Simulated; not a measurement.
Geometry relaxation of C$_{4}$H$_{8}$OSi (part 2 of 2)

Continued. System: C$_{4}$H$_{8}$OSi, SMILES O[SiH2]C1=CCC1. Method: RKS PBE0-D4/STO-3G. It belongs to a series of runs on one base structure; here: start relaxed.

Geometry of the input (Å):
```
O  -2.3769  -1.4350  1.0490
Si -1.6317  -1.1212  -0.3929
C  -0.0832  -0.1296  -0.0949
C  0.9311  -0.0754  0.9122
C  1.7005  0.9649  0.2209
C  0.6623  0.9421  -0.9028
H  -2.0118  -0.9405  1.8091
H  -1.2610  -2.4033  -1.0204
H  -2.5156  -0.3414  -1.2541
H  0.9764  -0.6073  1.8853
H  1.7529  1.9372  0.7745
H  2.7281  0.6752  -0.0382
H  0.0725  1.8936  -1.0710
H  1.0434  0.6116  -1.8480
```

## Trajectory as extended XYZ, continued
```
14
Properties=species:S:1:pos:R:3:forces:R:3 step=4 energy=-14021.41384 accepted=F
O    -2.3562   -1.5638    1.1138   -0.0465  -0.2847  -0.2382
Si   -1.6068   -1.1139   -0.3637    0.0106  -0.1967   0.0474
C    -0.0528   -0.1409   -0.0754    0.1897  -0.3188  -0.0520
C     0.8976   -0.1289    0.8823   -0.5861   0.6128   0.0426
C     1.7141    0.9975    0.2498    0.3088  -0.3371  -0.2769
C     0.6624    0.9319   -0.9194   -0.0487   0.1728   0.1912
H    -2.0797   -0.8410    1.7609    0.0492   0.3096   0.1703
H    -1.3131   -2.3513   -1.0600   -0.0147   0.0666   0.0324
H    -2.4904   -0.3422   -1.2141   -0.0218   0.0920   0.0321
H     0.9751   -0.6090    1.8624    0.1729  -0.2024  -0.0242
H     1.7387    1.9465    0.8062   -0.0860   0.0400   0.0049
H     2.7406    0.7355   -0.0496    0.0678   0.0055   0.0301
H     0.1063    1.8687   -1.0750   -0.0753   0.0040  -0.0329
H     1.0511    0.5816   -1.8894    0.0802   0.0365   0.0732
14
Properties=species:S:1:pos:R:3:forces:R:3 step=5 energy=-14021.43580
O    -2.3905   -1.5386    1.1011    0.0342  -0.0432   0.1356
Si   -1.6025   -1.1277   -0.3656    0.0213   0.0111  -0.0088
C    -0.0542   -0.1432   -0.0854   -0.0574  -0.0106  -0.0261
C     0.8635   -0.0927    0.8957    0.0647   0.0458   0.0164
C     1.7210    0.9923    0.2446   -0.0847  -0.0314  -0.0127
C     0.6539    0.9509   -0.9128    0.0910  -0.0632   0.0054
H    -2.0648   -0.8502    1.7746   -0.0338   0.0295  -0.1579
H    -1.2932   -2.3778   -1.0258   -0.0251   0.0057  -0.0326
H    -2.4717   -0.3633   -1.2394   -0.0117   0.0133   0.0144
H     0.9771   -0.6269    1.8452    0.0409  -0.0088   0.0266
H     1.7741    1.9490    0.7868    0.0011   0.0307   0.0081
H     2.7384    0.6902   -0.0510   -0.0190  -0.0127  -0.0046
H     0.0868    1.8843   -1.0508   -0.0126   0.0217   0.0099
H     1.0491    0.6246   -1.8885   -0.0086   0.0120   0.0264
14
Properties=species:S:1:pos:R:3:forces:R:3 step=6 energy=-14021.44687
O    -2.3397   -1.5802    1.1212    0.2692   0.4965   0.2552
Si   -1.5964   -1.1361   -0.3665   -0.0583  -0.1273   0.0512
C    -0.0507   -0.1499   -0.0802    0.0684  -0.0759   0.0146
C     0.8748   -0.1028    0.8972   -0.1070   0.1558  -0.0698
C     1.7190    0.9922    0.2470   -0.0145  -0.0634  -0.0500
C     0.6539    0.9435   -0.9099    0.0194   0.0313   0.0591
H    -2.1143   -0.7810    1.7280   -0.2265  -0.4419  -0.3097
H    -1.3019   -2.3731   -1.0585   -0.0163   0.0331   0.0099
H    -2.4851   -0.3560   -1.2066    0.0012   0.0402   0.0179
H     0.9934   -0.6253    1.8520    0.0267  -0.0623   0.0180
H     1.7652    1.9487    0.7906    0.0004   0.0160   0.0041
H     2.7365    0.6980   -0.0532    0.0297   0.0002   0.0069
H     0.0850    1.8766   -1.0474   -0.0092  -0.0098  -0.0059
H     1.0474    0.6164   -1.8850    0.0165   0.0076  -0.0015
14
Properties=species:S:1:pos:R:3:forces:R:3 step=7 energy=-14021.45804
O    -2.2855   -1.5859    1.1402    0.0748  -0.0088  -0.0814
Si   -1.5855   -1.1369   -0.3665   -0.3259  -0.1815   0.1792
C    -0.0287   -0.1834   -0.1008    0.3283   0.2782   0.0904
C     0.8825   -0.1123    0.8902   -0.0488   0.0515  -0.0984
C     1.7132    0.9999    0.2506   -0.0120  -0.0815  -0.0076
C     0.6641    0.9315   -0.9178   -0.0414  -0.0437   0.0332
H    -2.1815   -0.7552    1.7194   -0.0233  -0.0262  -0.1418
H    -1.3389   -2.3722   -1.0755   -0.0100  -0.0099   0.0154
H    -2.4880   -0.3279   -1.1681    0.0593   0.0180   0.0351
H     1.0115   -0.6402    1.8427   -0.0310  -0.0060  -0.0236
H     1.7326    1.9573    0.7950   -0.0050  -0.0039   0.0042
H     2.7409    0.7269   -0.0339    0.0318   0.0033  -0.0092
H     0.0730    1.8506   -1.0566    0.0077  -0.0033  -0.0162
H     1.0774    0.6188   -1.8901   -0.0043   0.0138   0.0205
14
Properties=species:S:1:pos:R:3:forces:R:3 step=8 energy=-14021.46635
O    -2.2609   -1.6312    1.1462   -0.0090   0.5189   0.3436
Si   -1.5799   -1.1459   -0.3504   -0.1156  -0.0292  -0.0634
C    -0.0246   -0.1732   -0.0925    0.1563   0.0769   0.0524
C     0.8928   -0.1041    0.8906   -0.0064   0.0199  -0.0225
C     1.7247    1.0008    0.2429    0.0139  -0.0118   0.0122
C     0.6672    0.9349   -0.9176   -0.0348  -0.0313  -0.0109
H    -2.2922   -0.7533    1.6828   -0.0173  -0.5374  -0.3196
H    -1.3354   -2.3700   -1.0799    0.0156   0.0264   0.0089
H    -2.4833   -0.3127   -1.1247    0.0067  -0.0272   0.0180
H     1.0228   -0.6313    1.8429   -0.0133  -0.0071  -0.0126
H     1.7509    1.9590    0.7861    0.0019  -0.0015  -0.0072
H     2.7506    0.7250   -0.0483   -0.0013  -0.0037  -0.0008
H     0.0804    1.8563   -1.0588    0.0060   0.0027  -0.0020
H     1.0739    0.6166   -1.8905   -0.0028   0.0046   0.0038
14
Properties=species:S:1:pos:R:3:forces:R:3 step=9 energy=-14021.47259
O    -2.2623   -1.6432    1.1487    0.0108   0.2137   0.0960
Si   -1.5811   -1.1418   -0.3431   -0.0222  -0.0489  -0.0184
C    -0.0257   -0.1612   -0.0837   -0.0069   0.0382   0.0055
C     0.8966   -0.0960    0.8938    0.0246  -0.0086   0.0054
C     1.7340    0.9995    0.2379    0.0100   0.0076   0.0023
C     0.6679    0.9395   -0.9158   -0.0037  -0.0205  -0.0161
H    -2.3461   -0.7698    1.6713   -0.0096  -0.2106  -0.1089
H    -1.3111   -2.3581   -1.0763   -0.0051   0.0123   0.0158
H    -2.4969   -0.3248   -1.1185    0.0170   0.0101   0.0144
H     1.0292   -0.6271    1.8434   -0.0086   0.0051  -0.0001
H     1.7728    1.9595    0.7770    0.0035  -0.0020  -0.0019
H     2.7554    0.7132   -0.0597   -0.0082  -0.0032   0.0005
H     0.0882    1.8654   -1.0558    0.0010   0.0038   0.0023
H     1.0661    0.6159   -1.8904   -0.0026   0.0030   0.0031
14
Properties=species:S:1:pos:R:3:forces:R:3 step=10 energy=-14021.47437
O    -2.2595   -1.6591    1.1472    0.0235  -0.0023  -0.0237
Si   -1.5785   -1.1418   -0.3385   -0.0187   0.0448   0.0393
C    -0.0285   -0.1515   -0.0757    0.0193  -0.0395  -0.0007
C     0.8988   -0.0884    0.8972   -0.0071   0.0198   0.0120
C     1.7398    0.9995    0.2329    0.0041   0.0010  -0.0006
C     0.6685    0.9401   -0.9164    0.0010  -0.0023  -0.0014
H    -2.3889   -0.7933    1.6638   -0.0100  -0.0047  -0.0074
H    -1.3012   -2.3513   -1.0787   -0.0036   0.0071  -0.0028
H    -2.4936   -0.3140   -1.1025   -0.0081  -0.0200  -0.0094
H     1.0296   -0.6145    1.8498    0.0040  -0.0008  -0.0043
H     1.7881    1.9619    0.7668    0.0014  -0.0035  -0.0023
H     2.7575    0.7040   -0.0679   -0.0025  -0.0004  -0.0015
H     0.0946    1.8696   -1.0580   -0.0013  -0.0008  -0.0003
H     1.0605    0.6097   -1.8912   -0.0020   0.0016   0.0031
14
Properties=species:S:1:pos:R:3:forces:R:3 step=11 energy=-14021.47511
O    -2.2491   -1.6782    1.1459    0.0069  -0.0124   0.0001
Si   -1.5801   -1.1354   -0.3343    0.0028   0.0005  -0.0243
C    -0.0274   -0.1491   -0.0730    0.0119   0.0125   0.0144
C     0.8966   -0.0783    0.9027   -0.0057  -0.0060   0.0006
C     1.7427    1.0008    0.2312    0.0068   0.0010  -0.0114
C     0.6737    0.9357   -0.9199   -0.0025  -0.0083   0.0027
H    -2.4098   -0.8187    1.6635   -0.0086   0.0079   0.0140
H    -1.3033   -2.3328   -1.0942   -0.0019   0.0037   0.0025
H    -2.5049   -0.3045   -1.0829   -0.0007   0.0012  -0.0008
H     1.0258   -0.5980    1.8590   -0.0051   0.0024  -0.0011
H     1.7948    1.9675    0.7569   -0.0009  -0.0007  -0.0009
H     2.7594    0.6980   -0.0654   -0.0013   0.0017  -0.0004
H     0.1022    1.8654   -1.0689   -0.0044  -0.0011   0.0031
H     1.0664    0.5984   -1.8920    0.0026  -0.0024   0.0015
14
Properties=species:S:1:pos:R:3:forces:R:3 step=12 energy=-14021.47537
O    -2.2393   -1.6967    1.1436   -0.0095   0.0142   0.0188
Si   -1.5813   -1.1297   -0.3323    0.0045  -0.0073  -0.0181
C    -0.0284   -0.1440   -0.0687    0.0037   0.0126   0.0038
C     0.8938   -0.0686    0.9082   -0.0032  -0.0020   0.0022
C     1.7458    1.0012    0.2290    0.0013   0.0043  -0.0054
C     0.6779    0.9317   -0.9229   -0.0020  -0.0087  -0.0001
H    -2.4263   -0.8446    1.6658    0.0068  -0.0173  -0.0079
H    -1.3033   -2.3158   -1.1092   -0.0011   0.0048   0.0014
H    -2.5137   -0.2932   -1.0653    0.0034   0.0022   0.0038
H     1.0186   -0.5805    1.8693   -0.0029   0.0004  -0.0029
H     1.8022    1.9721    0.7466   -0.0005  -0.0019   0.0000
H     2.7612    0.6909   -0.0645   -0.0018   0.0013   0.0012
H     0.1092    1.8620   -1.0789    0.0015  -0.0013   0.0018
H     1.0707    0.5860   -1.8920   -0.0002  -0.0012   0.0014
```

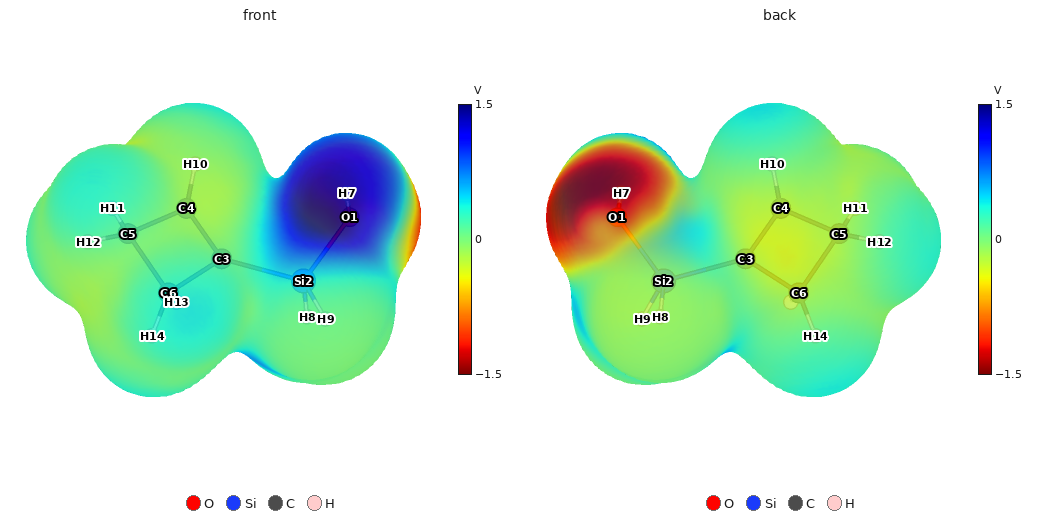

*The molecular electrostatic potential painted on the density surface at 0.001 e/bohr³, seen at a tilt and from behind; red is negative and blue positive.*

A positive charge is drawn to the negative regions and a negative charge to the positive ones.

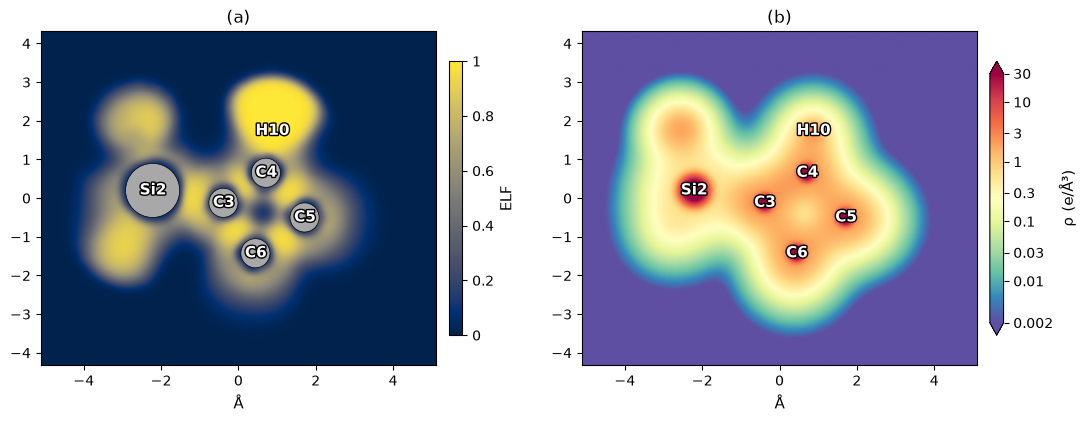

*(a) ELF; (b) electron density on the plane of atoms Si2, C3 and C6. Grey discs, where drawn, cover atomic cores.*

The plane passes through Si, C and H nuclei. C–C (1.35 Å): ρ is about 2.1 e/Å³ halfway; the ELF peaks at about 0.90 between the atoms; a multiple bond by its length, whose ELF region spreads away from the axis.

## Key numbers

- outcome: converged
- total energy: −14021.4754 eV
- mean-field energy: −14021.2117 eV
- largest force (length of the vector) at the end: 0.025 eV/Å
- hardware: 1 thread of Arm Neoverse V1, 24 GiB of memory available, shared host
- wall time: 32 s
- peak memory: 0.12 GiB
